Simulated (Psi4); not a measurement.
**doublet C2H2N2S+ at 6 levels**

Wanted: a comparison of 6 runs (UHF/def2-SVP, UB2PLYP/def2-SVP, UDSD-PBEP86/def2-SVP, UMP2/def2-SVP, UMP3/def2-SVP, UCCSD/def2-SVP) of doublet C2H2N2S+. 

Program for the calculation: Psi4 1.11.

1 further run of the same task is left out (set aside as unsound or not needed).

## Step 1: The molecule

C2H2N2S+: 7 atoms, total charge +1, spin state doublet. SMILES of the parent species: `c1nncs1`. The coordinates come from a PBE0-D4/def2-TZVP relaxation. That shape belongs to the parent species and isn't relaxed for this state.

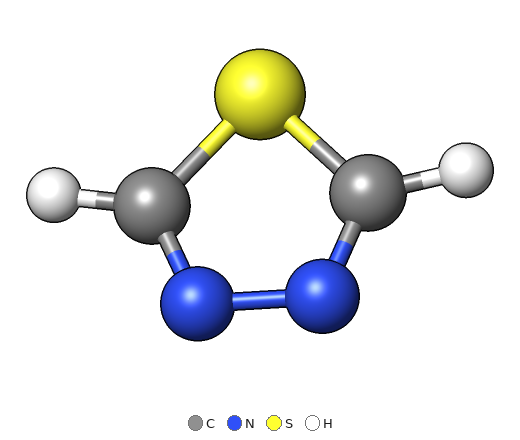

The structure, seen from a chosen angle (carbon grey, nitrogen blue, sulfur yellow, hydrogen white).

## Step 2: A single-point energy at UHF/def2-SVP (run 1)

c2h2n2s.py reads:

```python
import psi4

psi4.set_memory(2200000000)
psi4.set_num_threads(1)
psi4.core.set_output_file('psi4.out', False)

geom = psi4.geometry("""
1 2
C     -0.441870     0.687030     0.847880
N     -1.253510    -0.118070     0.239750
N     -0.637390    -0.855000    -0.710930
C      0.627200    -0.591640    -0.801710
S      1.175790     0.605040     0.293010
H     -0.754010     1.354990     1.638180
H      1.283780    -1.082350    -1.506180
units angstrom
symmetry c1
""")

options = {'basis': 'def2-SVP', 'reference': 'uhf', 'puream': True, 'e_convergence': 1e-09, 'd_convergence': 1e-08, 'scf_type': 'pk', 'maxiter': 100}
psi4.set_options(options)

e_tot, wfn = psi4.energy('scf', return_wfn=True)
print(f'scf energy: {e_tot:.10f} Eh')
```

Launch:

```console
$ python c2h2n2s.py
```

psi4.out:

```text
[...]
  Running in c1 symmetry.
[...]
  Nuclear repulsion =  208.478373458827093
[...]
  Multiplicity = 2
[...]
  Nalpha       = 22
  Nbeta        = 21
[...]
    Number of basis functions: 84
[...]
   @UHF iter   1:  -582.56873844910615    2.19060e-01   3.49411e-03 ADIIS/DIIS
[...]
   @UHF iter  21:  -582.64449477679329    2.50111e-12   6.57758e-09 DIIS
[...]
   @S^2 Observed:                8.578258065E-01
[...]
    Orbital Energies [Eh]
    ---------------------
    Alpha Occupied:
       1A    -92.233440     2A    -15.939819     3A    -15.939259
       4A    -11.592886     5A    -11.592841     6A     -9.270662
       7A     -6.958616     8A     -6.955784     9A     -6.954215
      10A     -1.674395    11A     -1.409743    12A     -1.352578
      13A     -1.126773    14A     -1.059878    15A     -1.005021
      16A     -0.910205    17A     -0.867429    18A     -0.858756
      19A     -0.786330    20A     -0.756356    21A     -0.687784
      22A     -0.675490
    Alpha Virtual:
      23A     -0.128404    24A     -0.112676    25A     -0.055164
[...]
  @UHF Final Energy:  -582.64449477679329
   => Energetics <=
    Nuclear Repulsion Energy =            208.4783734588270931
    One-Electron Energy =               -1202.3707524762514822
    Two-Electron Energy =                 411.2478842406312083
    Total Energy =                       -582.6444947767931808
  UHF NO Occupations:
  HONO-2 :   20  A 1.9920039
  HONO-1 :   21  A 1.9630942
[...]
 Multipole Moments:
 ------------------------------------------------------------------------------------
     Multipole            Electronic (a.u.)      Nuclear  (a.u.)        Total (a.u.)
 ------------------------------------------------------------------------------------
 L = 1.  Multiply by 2.5417464519 to convert [e a0] to [Debye]
 Dipole X            :          0.2289854            0.2273919            0.4563773
 Dipole Y            :          0.1178226            0.1170480            0.2348706
 Dipole Z            :          0.0570701            0.0566405            0.1137107
 Magnitude           :                                                    0.5257134
[...]
```

Standard output:

```text
scf energy: -582.6444947768 Eh
```

It took 4.8 s on 1 thread of AMD EPYC 7R43 (Zen 3), shared host; peak memory 0.27 GiB.

## Step 3: The energy at UB2PLYP/def2-SVP (density fitting for correlation) (run 2)

run_ase.py reads:

```python
import numpy as np
from ase.calculators.psi4 import Psi4
from ase import Atoms

mol = Atoms(['C', 'N', 'N', 'C', 'S', 'H', 'H'], positions=[
    [-0.441870, 0.687030, 0.847880],
    [-1.253510, -0.118070, 0.239750],
    [-0.637390, -0.855000, -0.710930],
    [0.627200, -0.591640, -0.801710],
    [1.175790, 0.605040, 0.293010],
    [-0.754010, 1.354990, 1.638180],
    [1.283780, -1.082350, -1.506180],
])
calc = Psi4(atoms=mol, method='b2plyp', basis='def2-SVP', memory='2200MB', num_threads=1, charge=1, multiplicity=2, label='c2h2n2s', reference='uks')
calc.psi4.set_options({'puream': True, 'e_convergence': 1e-09, 'd_convergence': 1e-08, 'scf_type': 'pk', 'dft_radial_points': 99, 'dft_spherical_points': 590, 'num_frozen_docc': 9, 'maxiter': 100})
mol.calc = calc

print(f'energy: {mol.get_potential_energy():.6f} eV')
```

Launch:

```console
$ python run_ase.py
```

c2h2n2s.dat:

```text
[...]
  Running in c1 symmetry.
[...]
  Nuclear repulsion =  208.478373458827093
[...]
  Multiplicity = 2
[...]
  Nalpha       = 22
  Nbeta        = 21
[...]
    Number of basis functions: 84
[...]
   @UKS iter   1:  -583.82926579857019    3.03671e-01   2.89301e-03 DIIS/ADIIS
[...]
   @UKS iter  16:  -583.87183743827723   -1.59162e-12   7.64084e-09 DIIS
[...]
   @S^2 Observed:                7.699923916E-01
[...]
    Orbital Energies [Eh]
    ---------------------
    Alpha Occupied:
       1A    -90.446273     2A    -15.210171     3A    -15.209949
       4A    -10.974328     5A    -10.974284     6A     -8.676700
       7A     -6.528663     8A     -6.524052     9A     -6.522103
      10A     -1.473991    11A     -1.235290    12A     -1.199467
      13A     -1.002475    14A     -0.937650    15A     -0.880900
      16A     -0.799885    17A     -0.766069    18A     -0.755729
      19A     -0.679677    20A     -0.670389    21A     -0.613873
      22A     -0.609093
    Alpha Virtual:
      23A     -0.230809    24A     -0.201070    25A     -0.156495
[...]
  @UKS Final Energy:  -583.87183743827723
   => Energetics <=
    Nuclear Repulsion Energy =            208.4783734588270931
    One-Electron Energy =               -1202.9677091700593792
    Two-Electron Energy =                 434.8265053365879567
    DFT Exchange-Correlation Energy =     -24.2090070636328143
    Empirical Dispersion Energy =           0.0000000000000000
    VV10 Nonlocal Energy =                  0.0000000000000000
    Total Energy =                       -583.8718374382772254
[...]
 Multipole Moments:
 ------------------------------------------------------------------------------------
     Multipole            Electronic (a.u.)      Nuclear  (a.u.)        Total (a.u.)
 ------------------------------------------------------------------------------------
 L = 1.  Multiply by 2.5417464519 to convert [e a0] to [Debye]
 Dipole X            :          0.2038167            0.2273919            0.4312086
 Dipole Y            :          0.1048814            0.1170480            0.2219295
 Dipole Z            :          0.0508131            0.0566405            0.1074537
 Magnitude           :                                                    0.4967291
[...]
```

On the terminal:

```text
energy: -15894.553896 eV
```

It took 32 s on 1 thread of AMD EPYC 7R43 (Zen 3), shared host; peak memory 1.1 GiB.

## Step 4: The energy at UDSD-PBEP86/def2-SVP (density fitting for correlation) (run 3)

input.json reads:

```json
{
 "schema_name": "qcschema_input",
 "schema_version": 1,
 "molecule": {
  "schema_name": "qcschema_molecule",
  "schema_version": 2,
  "symbols": ["C", "N", "N", "C", "S", "H", "H"],
  "geometry": [-0.83501328, 1.29829854, 1.60226099, -2.36879059, -0.22311996, 0.45306184, -1.20449253, -1.61571584, -1.34346299, 1.18523623, -1.11803756, -1.51501233, 2.22192108, 1.14335989, 0.55370865, -1.4248724, 2.56056, 3.09571154, 2.4259926, -2.04534507, -2.84626769],
  "molecular_charge": 1,
  "molecular_multiplicity": 2,
  "fix_symmetry": "c1",
  "fix_com": true,
  "fix_orientation": true
 },
 "driver": "energy",
 "model": {
  "method": "dsd-pbep86",
  "basis": "def2-SVP"
 },
 "keywords": {
  "reference": "uks",
  "puream": true,
  "e_convergence": 1e-09,
  "d_convergence": 1e-08,
  "scf_type": "pk",
  "dft_radial_points": 99,
  "dft_spherical_points": 590,
  "num_frozen_docc": 9,
  "maxiter": 100
 }
}
```

Launch:

```console
$ psi4 --qcschema input.json -n 1 --memory 2200MB
```

stdout:

```text
[...]
  Running in c1 symmetry.
[...]
  Nuclear repulsion =  208.478373714105828
[...]
  Multiplicity = 2
[...]
  Nalpha       = 22
  Nbeta        = 21
[...]
    Number of basis functions: 84
[...]
   @UKS iter   1:  -583.30576140692438    2.75180e-01   2.66758e-03 ADIIS/DIIS
[...]
   @UKS iter  22:  -583.34961050128970    6.02540e-12   8.80863e-09 DIIS
[...]
   @S^2 Observed:                7.861101028E-01
[...]
    Orbital Energies [Eh]
    ---------------------
    Alpha Occupied:
       1A    -91.157805     2A    -15.502596     3A    -15.502226
       4A    -11.219567     5A    -11.219521     6A     -8.922735
       7A     -6.704065     8A     -6.700083     9A     -6.698216
      10A     -1.562063    11A     -1.311988    12A     -1.268037
      13A     -1.058972    14A     -0.992585    15A     -0.936380
      16A     -0.848312    17A     -0.811417    18A     -0.800566
      19A     -0.727909    20A     -0.710285    21A     -0.646937
      22A     -0.640556
    Alpha Virtual:
      23A     -0.196884    24A     -0.169794    25A     -0.121402
[...]
  @UKS Final Energy:  -583.34961050128970
   => Energetics <=
    Nuclear Repulsion Energy =            208.4783737141058282
    One-Electron Energy =               -1202.6417778769041433
    Two-Electron Energy =                 425.2061803867817957
    DFT Exchange-Correlation Energy =     -14.3923867252730862
    Empirical Dispersion Energy =           0.0000000000000000
    VV10 Nonlocal Energy =                  0.0000000000000000
    Total Energy =                       -583.3496105012895896
[...]
 Multipole Moments:
 ------------------------------------------------------------------------------------
     Multipole            Electronic (a.u.)      Nuclear  (a.u.)        Total (a.u.)
 ------------------------------------------------------------------------------------
 L = 1.  Multiply by 2.5417464519 to convert [e a0] to [Debye]
 Dipole X            :        -12.8942545           13.6402133            0.7459588
 Dipole Y            :         -6.6348092            7.0186884            0.3838792
 Dipole Z            :         -3.2135784            3.3994662            0.1858878
 Magnitude           :                                                    0.8592858
[...]
```

The result, in JSON:

```text
{
 "driver": "energy",
 "model": {
  "method": "dsd-pbep86",
  "basis": "def2-SVP"
 },
 "success": true,
 "return_result": -583.7283012532018,
 "properties": {
  "calcinfo_nbasis": 84,
  "calcinfo_nmo": 84,
  "calcinfo_nalpha": 22,
  "calcinfo_nbeta": 21,
  "calcinfo_natom": 7,
  "nuclear_repulsion_energy": 208.47837371410583,
  "return_energy": -583.7283012532018,
  "scf_one_electron_energy": -1202.6417778769041,
  "scf_two_electron_energy": 425.2061803867818,
  "scf_xc_energy": -14.392386725273086,
  "scf_dipole_moment": [0.7459588064379652, 0.38387921105428635, 0.18588776170629862],
  "scf_total_energy": -583.3496105012897,
  "scf_iterations": 22
 }
}
```

Wall time 40 s (1 thread of AMD EPYC 7R43 (Zen 3), shared host); peak memory 1.1 GiB.

Runs 4 to 5 aren't shown in full; the table further down has their settings and results.

## Step 5: A single-point energy at UCCSD/def2-SVP (run 6)

input.dat reads:

```
memory 2200 MB

molecule {
  1 2
  C     -0.83501328     1.29829854     1.60226099
  N     -2.36879059    -0.22311996     0.45306184
  N     -1.20449253    -1.61571584    -1.34346299
  C      1.18523623    -1.11803756    -1.51501233
  S      2.22192108     1.14335989     0.55370865
  H     -1.42487240     2.56056000     3.09571154
  H      2.42599260    -2.04534507    -2.84626769
  units bohr
  symmetry c1
  no_reorient
  no_com
}

set reference uhf
set puream true
set e_convergence 1e-09
set d_convergence 1e-08
set scf_type pk
set num_frozen_docc 9
set maxiter 100

energy('ccsd/def2-SVP')
```

Launch:

```console
$ psi4 input.dat output.dat -n 1
```

output.dat:

```text
[...]
  Running in c1 symmetry.
[...]
  Nuclear repulsion =  208.478373714105828
[...]
  Multiplicity = 2
[...]
  Nalpha       = 22
  Nbeta        = 21
[...]
    Number of basis functions: 84
[...]
   @UHF iter   1:  -582.56873844916356    2.19060e-01   3.49411e-03 DIIS/ADIIS
[...]
   @UHF iter  21:  -582.64449477673600    1.36424e-12   6.57860e-09 DIIS
[...]
   @S^2 Observed:                8.578257980E-01
[...]
    Orbital Energies [Eh]
    ---------------------
    Alpha Occupied:
       1A    -92.233440     2A    -15.939819     3A    -15.939259
       4A    -11.592886     5A    -11.592841     6A     -9.270662
       7A     -6.958616     8A     -6.955784     9A     -6.954215
      10A     -1.674395    11A     -1.409743    12A     -1.352578
      13A     -1.126773    14A     -1.059878    15A     -1.005021
      16A     -0.910205    17A     -0.867429    18A     -0.858756
      19A     -0.786330    20A     -0.756356    21A     -0.687784
      22A     -0.675490
    Alpha Virtual:
      23A     -0.128404    24A     -0.112676    25A     -0.055164
[...]
  @UHF Final Energy:  -582.64449477673600
   => Energetics <=
    Nuclear Repulsion Energy =            208.4783737141058282
    One-Electron Energy =               -1202.3707529729833823
    Two-Electron Energy =                 411.2478844821415578
    Total Energy =                       -582.6444947767359963
  UHF NO Occupations:
  HONO-2 :   20  A 1.9920039
  HONO-1 :   21  A 1.9630942
[...]
 Multipole Moments:
 ------------------------------------------------------------------------------------
     Multipole            Electronic (a.u.)      Nuclear  (a.u.)        Total (a.u.)
 ------------------------------------------------------------------------------------
 L = 1.  Multiply by 2.5417464519 to convert [e a0] to [Debye]
 Dipole X            :        -12.8789992           13.6402133            0.7612142
 Dipole Y            :         -6.6269624            7.0186884            0.3917261
 Dipole Z            :         -3.2097822            3.3994662            0.1896840
 Magnitude           :                                                    0.8768559
[...]
      * MP2 total energy                      = -583.347888416291312
[...]
      * CCSD total energy                     = -583.372781306150159
[...]
```

It took 65 s on 1 thread of AMD EPYC 7R43 (Zen 3), shared host; peak memory 0.5 GiB.

## Step 6: The series

```csv
run,level,frozen core orbitals,fitting correlation,energy (Eh),HOMO energy (eV),LUMO energy (eV),⟨S²⟩,wall time
1,UHF/def2-SVP,0,–,-582.644495,-17.54,-7.66,0.858,4.8 s
2,UB2PLYP/def2-SVP (density fitting for correlation),9,density fitting,-584.114087,-16.35,-10.61,0.770,32 s
3,UDSD-PBEP86/def2-SVP (density fitting for correlation),9,density fitting,-583.728301,-17.03,-9.60,0.786,40 s
4,UMP2/def2-SVP,9,none,-583.347888,-17.54,-7.66,0.858,7.8 s
5,UMP3/def2-SVP,9,none,-583.359241,-17.54,-7.66,0.858,18 s
6,UCCSD/def2-SVP,9,none,-583.372781,-17.54,-7.66,0.858,65 s
```

## Step 7: Results

```
                                                         quantity          value
                                              run 6: total energy  -583.37278 Eh
run 6: HOMO energy (Hartree–Fock orbitals) (highest over α and β)      -17.54 eV
 run 6: LUMO energy (Hartree–Fock orbitals) (lowest over α and β)       -7.66 eV
               run 6: correlation energy (9 core orbitals frozen)     -728.3 mEh
                         run 6: ⟨S²⟩ of the reference determinant          0.858
                                             run 6: T1 diagnostic          0.039
```

What this shows: Below the UHF energy at the same shape and in the same basis (def2-SVP): UMP2 -703.4 mEh; UMP3 -714.7 mEh; UCCSD -728.3 mEh. Totals of different functionals can't be ranked against each other. Spin contamination of the reference: run 1 ⟨S²⟩ = 0.86, run 5 ⟨S²⟩ = 0.86, run 6 ⟨S²⟩ = 0.86, run 4 ⟨S²⟩ = 0.86. All runs together took 2.8 min, the longest 65 s.
